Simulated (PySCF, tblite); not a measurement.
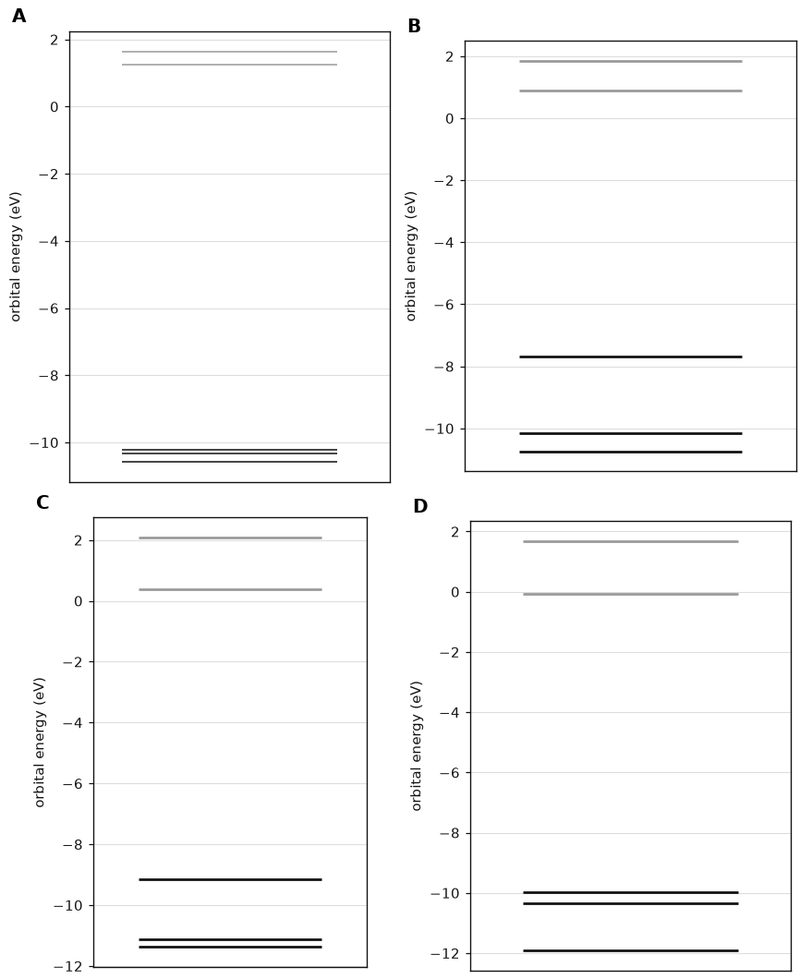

Kohn-Sham orbital energies near the frontier, ωB97X-D/def2-SVPD with PySCF 2.14.0, at a GFN2-xTB geometry (a minimum by its frequencies), isolated molecule; empty levels in grey, levels within 0.03 eV side by side.

Question: Assign the panels.
1. C₄H₆BF, SMILES B[C@@H]1C=C(F)C1
2. C₄H₆BF, SMILES CBC#CCF
3. CH₄Br₂Si, SMILES C[SiH](Br)Br
4. C₄H₁₂AlN, SMILES CCC[N](C)[AlH2], singlet

Answer: A: 3 (HOMO −10.21 eV, LUMO 1.26 eV)
B: 4 (HOMO −7.68 eV, LUMO 0.89 eV)
C: 1 (HOMO −9.15 eV, LUMO 0.40 eV)
D: 2 (HOMO −9.97 eV, LUMO −0.08 eV)

Limits of at least one run: empty levels above zero depend strongly on the basis; one conformer of a flexible molecule; spin-orbit coupling is left out, and with Br it can shift these levels and split any degenerate set; the tight-binding geometry is rougher than a DFT one and adds to the error.
